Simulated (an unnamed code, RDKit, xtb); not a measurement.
# Isomers of C7H10, a sample narrowed down, part 2 of 2

Which of a sample of isomers of C7H10 is the most stable in the gas at 298.15 K, and what are its properties? The sample is small against all isomers, and the most stable one of this formula need not be in it.

xtb, the unnamed code and PySCF; isolated molecules. The steps go on from the part before.

### 7 Harmonic analysis of the finalists

The lowest few in one piece go on as finalists. In this search the thermal terms come from GFN2-xTB at its own nearest minimum. The first, c351a:

The input, start.xyz:

```xyz
17
c351a
C     -1.119953    -0.605351    -0.808032
C      0.126897     0.147851    -0.459139
C      0.936246     0.859592    -1.296230
C      2.073409     1.449560    -0.512506
C      1.814107     0.983054     0.891261
C      0.679481     0.225236     0.917250
C      0.047455    -0.441556     2.100301
H     -1.030685    -1.682246    -0.548346
H     -1.997749    -0.222103    -0.244356
H     -1.351308    -0.533678    -1.888220
H      0.793627     0.991749    -2.377927
H      2.101509     2.562202    -0.586560
H      3.065633     1.108860    -0.891484
H      2.451500     1.224958     1.753286
H     -0.990891    -0.080687     2.263870
H     -0.025378    -1.541165     1.956583
H      0.622169    -0.256804     3.028223
```

Run with:

```console
xtb start.xyz --gfn 2 --ohess tight
```

The program printed, cut to the lines that bear on the results:

```text
* xtb version 6.7.1
[...]
          :  # basis functions                  38          :
[...]
          :  # electrons                        38          :
[...]
          :  Hamiltonian                  GFN2-xTB          :
[...]
          :  net charge                          0          :
          :  unpaired electrons                  0          :
[...]
   *** convergence criteria satisfied after 10 iterations ***
[...]
   *** GEOMETRY OPTIMIZATION CONVERGED AFTER 6 ITERATIONS ***
[...]
   *** convergence criteria satisfied after 3 iterations ***
[...]
         ::                     SUMMARY                     ::
         :::::::::::::::::::::::::::::::::::::::::::::::::::::
         :: total energy             -20.057043582665 Eh    ::
         :: gradient norm              0.000103827229 Eh/a0 ::
         :: HOMO-LUMO gap              3.762816430361 eV    ::
         ::.................................................::
         :: SCC energy               -20.412384047670 Eh    ::
         :: -> isotropic ES            0.003976983875 Eh    ::
         :: -> anisotropic ES          0.005140417907 Eh    ::
         :: -> anisotropic XC          0.012805288477 Eh    ::
         :: -> dispersion             -0.011410723479 Eh    ::
         :: repulsion energy           0.355340465004 Eh    ::
         :: add. restraining           0.000000000000 Eh    ::
         :: total charge               0.000000000000 e     ::
         :::::::::::::::::::::::::::::::::::::::::::::::::::::
[...]
        19        2.0000           -0.3588031              -9.7635 (HOMO)
        20                         -0.2205221              -6.0007 (LUMO)
[...]
molecular dipole:
                 x           y           z       tot (Debye)
 q only:       -0.043      -0.033       0.019
   full:       -0.028      -0.021       0.012       0.093
molecular quadrupole (traceless):
[...]
          | TOTAL ENERGY              -20.057043582666 Eh   |
          | TOTAL ENTHALPY            -19.903035530137 Eh   |
          | TOTAL FREE ENERGY         -19.941961362496 Eh   |
          | GRADIENT NORM               0.000103852878 Eh/α |
[...]
```

### 8 Zero-point energy and free-energy terms

As xtb prints them, at 298.15 K, with its own treatment of low modes:

```csv
label,SMILES,spin,lowest mode (cm⁻¹),zero-point (kcal/mol),G − E (kcal/mol)
c351a,CC1=CCC=C1C,singlet,114,91.3,72.2
c059a,CC1=CCCC=C1,singlet,129,92.3,73.0
c719a,C=C1C[C@H](C)C1=C,singlet,60,91.0,71.3
```

### 9 Energies at the top level

Each finalist gets a single point at CCSD(T)/def2-SVP + MP2/def2-TZVPP - MP2/def2-SVP.

c351a, CCSD(T)/def2-SVP:

The input, input.yaml:

```yaml
crystal:
  periodic: [false, false, false]
  atoms:
    - {symbol: C, position_ang: [-1.119953, -0.605351, -0.808032]}
    - {symbol: C, position_ang: [0.126897, 0.147851, -0.459139]}
    - {symbol: C, position_ang: [0.936246, 0.859592, -1.296230]}
    - {symbol: C, position_ang: [2.073409, 1.449560, -0.512506]}
    - {symbol: C, position_ang: [1.814107, 0.983054, 0.891261]}
    - {symbol: C, position_ang: [0.679481, 0.225236, 0.917250]}
    - {symbol: C, position_ang: [0.047455, -0.441556, 2.100301]}
    - {symbol: H, position_ang: [-1.030685, -1.682246, -0.548346]}
    - {symbol: H, position_ang: [-1.997749, -0.222103, -0.244356]}
    - {symbol: H, position_ang: [-1.351308, -0.533678, -1.888220]}
    - {symbol: H, position_ang: [0.793627, 0.991749, -2.377927]}
    - {symbol: H, position_ang: [2.101509, 2.562202, -0.586560]}
    - {symbol: H, position_ang: [3.065633, 1.108860, -0.891484]}
    - {symbol: H, position_ang: [2.451500, 1.224958, 1.753286]}
    - {symbol: H, position_ang: [-0.990891, -0.080687, 2.263870]}
    - {symbol: H, position_ang: [-0.025378, -1.541165, 1.956583]}
    - {symbol: H, position_ang: [0.622169, -0.256804, 3.028223]}
basis:
  gaussian:
    orbitals: def2-SVP
correlation:
  method: ccsd_t
  frozen_orbitals: {H: 0, C: 1}
```

Run with:

```console
dft run input.yaml --threads 4 --pin off --max-ram 7830MiB --events-out events.jsonl --progress --plain --runs-dir runs
```

The program printed, cut to the lines that bear on the results:

```text
Warning: RAYON_NUM_THREADS=4 ignored (pool sized by the plan → 4); use --threads N
Functional definition: HF
  name "HF"
[...]
1551 factors; integrals over basis functions are off by at most 1.3e-3 eV
[...]
mean field -7365.39738931 eV, -270.6733616115 hartree, gradient 2.1e-6 eV, S^2 0.000000; 0 other end points of the search recorded, 0 dependent functions left out; unrestricted orbitals would lower it
7 core orbitals not correlated: weight in the atoms' cores, before any rotation towards them, 1.000 or more for the frozen orbitals, at most 0.000 for the correlated occupied ones
reference -7365.39738931 eV, -270.6733616115 hartree; 19, 19 occupied and 122, 122 virtual orbitals, 1551 factors
second order -25.97886986 eV of doubles, -0.00000000 eV of singles
cycle   1  -26.91649646 eV  change   -9.4e-1 eV  update   1.1e-1
[...]
cycle   9  -27.80684309 eV  change    1.7e-5 eV  update   2.7e-5
perturbative correction -1.07569033 eV, -0.0395308904 hartree
Total energy: -7394.27992273 eV, -271.7347751372 hartree
```

Wall time 33 s (4 threads of Arm Neoverse V1, shared host); peak memory 1.4 GiB.

### 10 c351a at MP2/def2-TZVPP

The input, input.yaml:

```yaml
basis:
  gaussian: {orbitals: def2-TZVPP}
crystal:
  periodic: [false, false, false]
  atoms:
    - symbol: C
      position_ang: [-1.119953, -0.605351, -0.808032]
    - symbol: C
      position_ang: [0.126897, 0.147851, -0.459139]
    - symbol: C
      position_ang: [0.936246, 0.859592, -1.296230]
    - symbol: C
      position_ang: [2.073409, 1.449560, -0.512506]
    - symbol: C
      position_ang: [1.814107, 0.983054, 0.891261]
    - symbol: C
      position_ang: [0.679481, 0.225236, 0.917250]
    - symbol: C
      position_ang: [0.047455, -0.441556, 2.100301]
    - symbol: H
      position_ang: [-1.030685, -1.682246, -0.548346]
    - symbol: H
      position_ang: [-1.997749, -0.222103, -0.244356]
    - symbol: H
      position_ang: [-1.351308, -0.533678, -1.888220]
    - symbol: H
      position_ang: [0.793627, 0.991749, -2.377927]
    - symbol: H
      position_ang: [2.101509, 2.562202, -0.586560]
    - symbol: H
      position_ang: [3.065633, 1.108860, -0.891484]
    - symbol: H
      position_ang: [2.451500, 1.224958, 1.753286]
    - symbol: H
      position_ang: [-0.990891, -0.080687, 2.263870]
    - symbol: H
      position_ang: [-0.025378, -1.541165, 1.956583]
    - symbol: H
      position_ang: [0.622169, -0.256804, 3.028223]
correlation: {method: mp2, frozen_orbitals: {H: 0, C: 1}}
```

Run with:

```console
dft run input.yaml --threads 4 --pin off --max-ram 7830MiB --events-out events.jsonl --progress --plain --runs-dir runs
```

The program printed:

```text
Warning: RAYON_NUM_THREADS=4 ignored (pool sized by the plan → 4); use --threads N
[... 2 set-up lines as earlier in the session ...]
  exchange = exact_x
  correlation = 0
2113 factors; integrals over basis functions are off by at most 1.1e-3 eV
mean field evaluation 1: about -7367.4546 eV, gradient 4.3e1 eV
mean field evaluation 2: about -7367.8133 eV, gradient 4.3e1 eV
mean field evaluation 4: about -7373.2052 eV, gradient 5.5e0 eV
mean field evaluation 8: about -7373.3109 eV, gradient 4.2e-1 eV
mean field -7373.31183376 eV, -270.9642120804 hartree, gradient 1.3e-6 eV, S^2 0.000000; 0 other end points of the search recorded, 0 dependent functions left out; unrestricted orbitals would lower it
mean field evaluation 16: about -7373.2433 eV, gradient 2.4e0 eV
7 core orbitals not correlated: weight in the atoms' cores, before any rotation towards them, 1.000 or more for the frozen orbitals, at most 0.000 for the correlated occupied ones
reference -7373.31183376 eV, -270.9642120804 hartree; 19, 19 occupied and 331, 331 virtual orbitals, 2113 factors
second order -31.49729908 eV of doubles, -0.00000000 eV of singles
Total energy: -7404.80913284 eV, -272.1217164719 hartree
```

It took 11 s on 4 threads of Arm Neoverse V1, shared host; peak memory 1.3 GiB.

### 11 c059a at CCSD(T)/def2-SVP

The input, input.yaml:

```yaml
crystal:
  periodic: [false, false, false]
  atoms:
    - {symbol: C, position_ang: [-1.565949, 0.263330, -1.166948]}
    - {symbol: C, position_ang: [-0.286889, 0.185060, -0.378136]}
    - {symbol: C, position_ang: [0.917330, 0.579662, -0.871918]}
    - {symbol: C, position_ang: [2.181037, 0.418560, -0.062393]}
    - {symbol: C, position_ang: [1.916806, 0.547841, 1.444963]}
    - {symbol: C, position_ang: [0.684130, -0.219023, 1.855854]}
    - {symbol: C, position_ang: [-0.344689, -0.369030, 0.986853]}
    - {symbol: H, position_ang: [-2.027015, -0.742081, -1.278645]}
    - {symbol: H, position_ang: [-2.319969, 0.896784, -0.651666]}
    - {symbol: H, position_ang: [-1.400229, 0.679795, -2.179399]}
    - {symbol: H, position_ang: [0.990663, 0.957778, -1.905404]}
    - {symbol: H, position_ang: [2.613433, -0.590193, -0.277648]}
    - {symbol: H, position_ang: [2.952231, 1.148763, -0.382110]}
    - {symbol: H, position_ang: [2.803406, 0.219283, 2.024774]}
    - {symbol: H, position_ang: [1.763592, 1.623485, 1.709377]}
    - {symbol: H, position_ang: [0.605777, -0.598612, 2.887623]}
    - {symbol: H, position_ang: [-1.267249, -0.885790, 1.299886]}
basis:
  gaussian:
    orbitals: def2-SVP
correlation:
  method: ccsd_t
  frozen_orbitals: {H: 0, C: 1}
```

Run with:

```console
dft run input.yaml --threads 4 --pin off --max-ram 7830MiB --events-out events.jsonl --progress --plain --runs-dir runs
```

The program printed, cut to the lines that bear on the results:

```text
Warning: RAYON_NUM_THREADS=4 ignored (pool sized by the plan → 4); use --threads N
[... 2 set-up lines as earlier in the session ...]
[...]
1547 factors; integrals over basis functions are off by at most 1.4e-3 eV
[...]
mean field -7365.37373055 eV, -270.6724921682 hartree, gradient 2.9e-6 eV, S^2 0.000000; 0 other end points of the search recorded, 0 dependent functions left out; unrestricted orbitals would lower it
7 core orbitals not correlated: weight in the atoms' cores, before any rotation towards them, 1.000 or more for the frozen orbitals, at most 0.000 for the correlated occupied ones
reference -7365.37373055 eV, -270.6724921682 hartree; 19, 19 occupied and 122, 122 virtual orbitals, 1547 factors
second order -25.90001021 eV of doubles, -0.00000000 eV of singles
cycle   1  -26.91118002 eV  change    -1.0e0 eV  update   1.1e-1
[...]
cycle   9  -27.80342109 eV  change    2.1e-5 eV  update   4.4e-5
perturbative correction -1.06676296 eV, -0.0392028156 hartree
Total energy: -7394.24391460 eV, -271.7334518632 hartree
```

Wall time 34 s (4 threads of Arm Neoverse V1, shared host); peak memory 1.4 GiB.

For c351a, c059a, c719a the log finds that unrestricted Hartree-Fock orbitals lie lower, a sign to watch the closed-shell reference there.

### 12 Free energies and the winner

Energies in kcal/mol from c351a; G adds the thermal terms to the CCSD(T)/def2-SVP + MP2/def2-TZVPP - MP2/def2-SVP energy. The columns left of the relaxed level are at the tight-binding geometries.

```csv
label,SMILES,spin,GFN2-xTB,HF/STO-3G,r2SCAN-D4/def2-SVP,PBE-D3(BJ)/def2-SVP,HF/def2-SVP,MP2/def2-SVP,CCSD(T)/def2-SVP + MP2/def2-TZVPP - MP2/def2-SVP,G,share at equilibrium,T1
c351a,CC1=CCC=C1C,singlet,0.0,0.0,0.0,0.0,0.0,0.0,0.0,0.0,98.6 %,0.010
c059a,CC1=CCCC=C1,singlet,3.9,0.4,2.4,2.5,0.5,2.4,1.7,2.5,1.4 %,0.010
c719a,C=C1C[C@H](C)C1=C,singlet,24.3,30.5,29.6,27.6,27.3,30.7,28.2,27.3,< 0.1 %,0.010
```

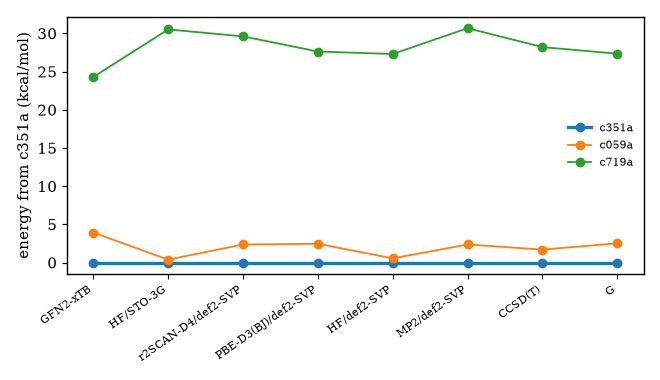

The finalists at each level, measured from c351a.

Lowest found: c351a, `CC1=CCC=C1C`, a singlet. Some bond lengths: C1–C2 1.498 Å, C2–C3 1.365 Å, C3–C4 1.502 Å, C4–C5 1.502 Å, C2–C6 1.485 Å, C5–C6 1.365 Å, C6–C7 1.498 Å, C1–H8 1.111 Å, C1–H9 1.111 Å, C1–H10 1.107 Å, C3–H11 1.099 Å, C4–H12 1.115 Å, C4–H13 1.115 Å, C5–H14 1.099 Å, C7–H15 1.111 Å, C7–H16 1.111 Å. Some angles: C1–C2–C3 127.8°, C1–C2–C6 123.5°, C3–C2–C6 108.7°, C2–C3–C4 109.5°, C3–C4–C5 103.6°, C4–C5–C6 109.5°, C2–C6–C5 108.7°, C2–C6–C7 123.5°, C5–C6–C7 127.8°, C2–C1–H8 111.5°.

```xyz
17

C    -1.1200   -0.6054   -0.8080
C     0.1269    0.1479   -0.4591
C     0.9362    0.8596   -1.2962
C     2.0734    1.4496   -0.5125
C     1.8141    0.9831    0.8913
C     0.6795    0.2252    0.9173
C     0.0475   -0.4416    2.1003
H    -1.0307   -1.6822   -0.5483
H    -1.9977   -0.2221   -0.2444
H    -1.3513   -0.5337   -1.8882
H     0.7936    0.9917   -2.3779
H     2.1015    2.5622   -0.5866
H     3.0656    1.1089   -0.8915
H     2.4515    1.2250    1.7533
H    -0.9909   -0.0807    2.2639
H    -0.0254   -1.5412    1.9566
H     0.6222   -0.2568    3.0282
```

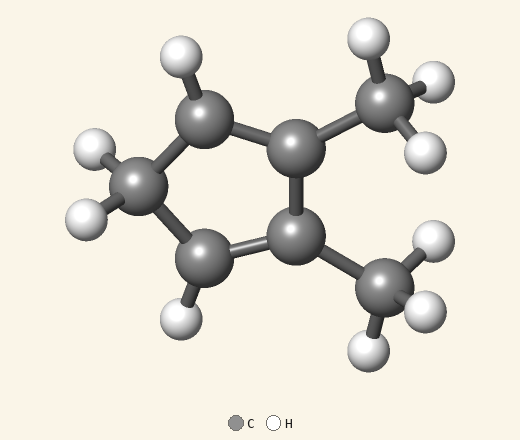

The lowest structure found, seen from a chosen angle (carbon grey, hydrogen white).

### 13 What came out

The summary covers parts 1 to 2.

| quantity | value |
| --- | --- |
| lowest structure found | CC1=CCC=C1C, singlet |
| next finalist | CC1=CCCC=C1, singlet, 2.5 kcal/mol higher in G |
| share at equilibrium, among the finalists | 98.6 % |
| funnel | 25 starts, 24 minima at GFN2-xTB, 8 screening runs, 3 relaxed, 3 ranked |

**Reading.** `CC1=CCC=C1C` comes out lowest. The margin, 2.5 kcal/mol, is modest. GFN2-xTB, HF/STO-3G, r2SCAN-D4/def2-SVP, PBE-D3(BJ)/def2-SVP, HF/def2-SVP and MP2/def2-SVP already put its bonding pattern lowest among the structures in one piece. Lowest found is not proven lowest: the search is finite, and each finalist counts with one conformer. Patterns outside the rules of the enumeration were met only by chance.
